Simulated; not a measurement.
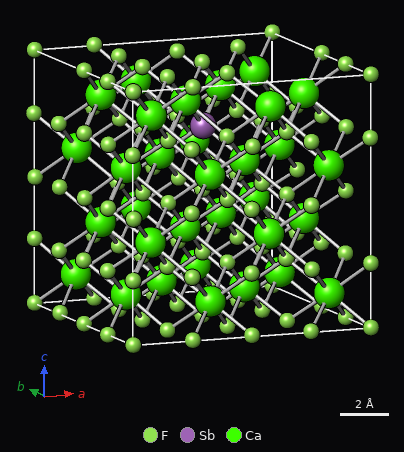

This is the input geometry for a relaxation of a defect cell of composition F63SbCa32. The picture is a ball-and-stick view of the cell of the calculation (origin shifted), seen slightly off an axis.

Theory: DFT, PBEsol, PAW, plane waves.

(plane-wave cutoff 420 eV; k-point mesh 1 × 1 × 1; mesh shifted by (0.25, 0.25, 0.25); collinear spin; atoms relaxed in a fixed cell; force threshold 0.03 eV/Å; at most 80 steps)

```
CELL_PARAMETERS angstrom
10.84268 0.00000 0.00000
0.00000 10.84268 0.00000
0.00000 0.00000 10.84268
ATOMIC_POSITIONS crystal
F 0.37518 0.12818 0.12350
F 0.37776 0.12329 0.62440
F 0.37606 0.62617 0.12433
F 0.87563 0.12445 0.12865
F 0.87308 0.12473 0.62354
F 0.87392 0.62384 0.12641
F 0.87645 0.62206 0.62813
F 0.12301 0.37522 0.12668
F 0.12698 0.37506 0.62305
F 0.12503 0.87367 0.12510
F 0.12950 0.87372 0.62572
F 0.62339 0.37543 0.12316
F 0.62519 0.37461 0.62368
F 0.62473 0.87475 0.12348
F 0.62330 0.87726 0.62367
F 0.12382 0.12878 0.37645
F 0.12649 0.12429 0.87636
F 0.12345 0.62282 0.37535
F 0.12257 0.62563 0.87336
F 0.62630 0.12620 0.37414
F 0.62359 0.12463 0.87722
F 0.62516 0.62426 0.37871
F 0.62787 0.62894 0.87663
F 0.12366 0.12332 0.12474
F 0.12277 0.12663 0.62751
F 0.12224 0.62795 0.12625
F 0.12283 0.62818 0.62940
F 0.62768 0.12412 0.12215
F 0.62511 0.12320 0.62564
F 0.62635 0.62529 0.12698
F 0.62330 0.62225 0.62878
F 0.37656 0.37458 0.37330
F 0.37562 0.37493 0.87297
F 0.37763 0.87347 0.37504
F 0.37266 0.87639 0.87578
F 0.87372 0.37420 0.37343
F 0.87325 0.37570 0.87357
F 0.87662 0.87382 0.37291
F 0.87873 0.87360 0.87697
F 0.37725 0.37754 0.12502
F 0.37439 0.37599 0.62245
F 0.37546 0.87369 0.12660
F 0.37214 0.87346 0.62213
F 0.87308 0.37744 0.12611
F 0.87427 0.37316 0.62531
F 0.87550 0.87545 0.12331
F 0.87506 0.87786 0.62369
F 0.37419 0.12337 0.37550
F 0.37620 0.12718 0.87800
F 0.37400 0.62390 0.37282
F 0.37384 0.62586 0.87508
F 0.87772 0.12454 0.37149
F 0.87514 0.12280 0.87454
F 0.87795 0.62198 0.37243
F 0.87572 0.62241 0.87612
F 0.12704 0.37343 0.37732
F 0.12411 0.37631 0.87467
F 0.12204 0.87564 0.37497
F 0.12628 0.87430 0.87352
F 0.62788 0.37796 0.37605
F 0.62722 0.37396 0.87784
F 0.62332 0.87411 0.37581
F 0.62634 0.87205 0.87523
Sb 0.37766 0.62560 0.62305
Ca 0.99729 0.99967 0.99977
Ca 0.00052 0.99833 0.49851
Ca 0.00082 0.50121 0.00310
Ca 0.00020 0.49939 0.50287
Ca 0.50043 0.99936 0.00281
Ca 0.49758 0.00210 0.49728
Ca 0.49909 0.50017 0.00047
Ca 0.49937 0.49920 0.49949
Ca 0.25191 0.24862 0.00032
Ca 0.25046 0.25067 0.50012
Ca 0.25441 0.75116 0.99921
Ca 0.24761 0.75325 0.49934
Ca 0.75082 0.24577 0.99963
Ca 0.74938 0.24785 0.50311
Ca 0.75043 0.74799 0.99860
Ca 0.74955 0.74946 0.50015
Ca 0.24971 0.00023 0.24930
Ca 0.25007 0.00022 0.74767
Ca 0.25093 0.50189 0.25350
Ca 0.25102 0.49922 0.75117
Ca 0.74891 0.00150 0.25298
Ca 0.75003 0.00180 0.74926
Ca 0.74905 0.50022 0.25302
Ca 0.75002 0.49982 0.74660
Ca 0.00040 0.24961 0.24948
Ca 0.00345 0.24979 0.75068
Ca 0.99761 0.74981 0.24701
Ca 0.99891 0.75110 0.74950
Ca 0.49831 0.24916 0.25015
Ca 0.50461 0.25045 0.75263
Ca 0.50196 0.74733 0.24968
Ca 0.50164 0.75141 0.75284
```

Predict the outcome.

Answer. F50 moves most: 1.41 Å along [1 −1 −1]. By element the largest moves are F 1.41 Å, Sb 0.82 Å, Ca 0.65 Å. The cell doesn't change. Among the contacts that change: F50–Ca76 2.393 → 4.241 Å, F31–Ca72 2.356 → 3.397 Å, F43–Ca96 2.394 → 3.406 Å, Sb64–Ca95 4.466 → 3.642 Å. New bonds form: Sb64–Ca95 (4.47 → 3.64 Å). Bonds break: F31–Ca72 (2.36 → 3.40 Å), F43–Ca96 (2.39 → 3.41 Å), F50–Ca76 (2.39 → 4.24 Å). Among the angles between lasting bonds that change: Ca84–Sb64–Ca96 108.1° → 83.8°, Ca72–F22–Ca80 111.2° → 131.9°, Ca76–F18–Ca83 108.8° → 129.0°. After 16 accepted moves (18 points after the start) the energy has fallen by 5.532 eV per cell of the calculation. Largest force component: 4 eV/Å at the start, 0.021 eV/Å at the end. The line search rejected the trial steps at points 4, 17 of the run. The run took 60 s on 1 × NVIDIA H100 80GB HBM3 with 4 threads of AMD EPYC 7R13 Processor, peak memory 1.7 GiB.

The end point in the same view:

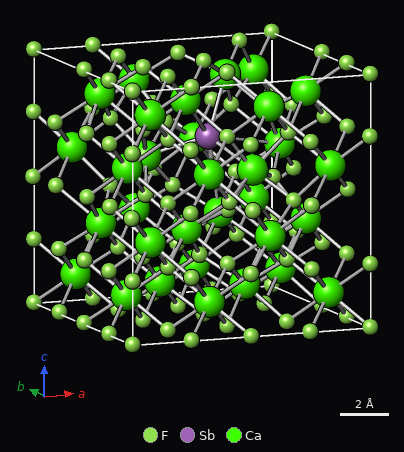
